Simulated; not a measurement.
# Single-point calculation of SiAsNH$_{6}$

The run: single-point calculation of SiAsNH$_{6}$. Method and program: SVWN5/def2-SVP, RKS.

A bond length was changed on purpose from its optimised value.

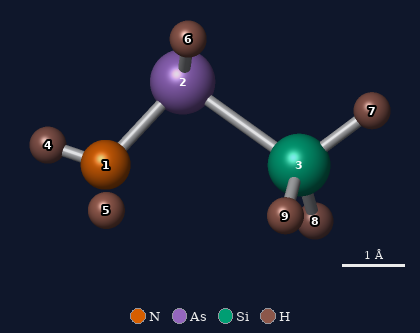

*The structure (ball-and-stick view, seen at a tilt; atoms are numbered from 1 in the order of the input). Sticks are drawn by distance; a stretched bond gets none, so the picture shows separate pieces.*

Summary:

| quantity | value |
| --- | --- |
| outcome | converged |
| total energy | −2578.202921 hartree |
| basis functions | 94 |
| SCF solution under orbital rotations | stable |
| HOMO | −5.72 eV |
| LUMO | −4.53 eV |
| hardware | 1 thread of AMD EPYC (Zen 5), 32 GiB of memory available, shared host |
| wall time | 1.7 s |
| peak memory | 0.25 GiB |

Input file:
```yaml
crystal:
  periodic: [false, false, false]
  atoms:
    - {symbol: "N", position_ang: [-0.592050, 0.208630, -2.121579]}
    - {symbol: As, position_ang: [1.244150, -0.072270, -1.964879]}
    - {symbol: Si, position_ang: [1.066350, -1.575070, -0.147379]}
    - {symbol: H, position_ang: [-0.794650, 0.781030, -2.930279]}
    - {symbol: H, position_ang: [-1.525300, 1.144300, -0.332300]}
    - {symbol: H, position_ang: [1.653150, 1.082230, -1.035779]}
    - {symbol: H, position_ang: [2.398550, -1.704370, 0.501921]}
    - {symbol: H, position_ang: [0.632950, -2.903670, -0.649279]}
    - {symbol: H, position_ang: [0.077850, -1.090070, 0.854621]}
basis:
  gaussian:
    orbitals: def2-SVP
hamiltonian:
  xc: {name: SVWN5}
accuracy: high
output: {orbitals: {seedname: orbitals}}
```

Command:
```bash
dft run molecule.yaml --threads 1 --pin off --max-ram 3480MiB --events-out events.jsonl --progress --plain --runs-dir runs
```

The program's output:
```
Functional definition: SVWN5
  name "SVWN5"
  exchange = slater_x
  correlation = vwn5_c
2049 factors; integrals over basis functions are off by at most 8.3e-9 eV
mean field evaluation 1: about -70142.2847 eV, gradient 7.1e1 eV
mean field evaluation 2: about -70042.4616 eV, gradient 1.4e2 eV
mean field evaluation 4: about -70148.1736 eV, gradient 3.6e1 eV
mean field evaluation 8: about -70156.3391 eV, gradient 5.9e0 eV
mean field evaluation 16: about -70156.4755 eV, gradient 1.8e-3 eV
mean field evaluation 32: about -70156.3907 eV, gradient 1.5e0 eV
mean field -70156.47549319 eV, -2578.2029206078 hartree, gradient 5.4e-8 eV, S^2 0.000000; 1 other end points of the search recorded, 0 dependent functions left out
reference -70156.47549652 eV, -2578.2029207302 hartree; 30, 30 occupied and 64, 64 virtual orbitals, 2049 factors
Total energy: -70156.47549652 eV, -2578.2029207302 hartree
```

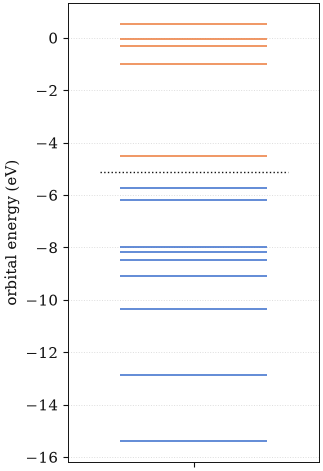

*Orbital energies near the frontier; the dotted line parts filled from empty levels, and levels within 0.02 eV of each other stand side by side.*

Highest filled −5.72 eV, lowest empty −4.53 eV, 1.19 eV apart.
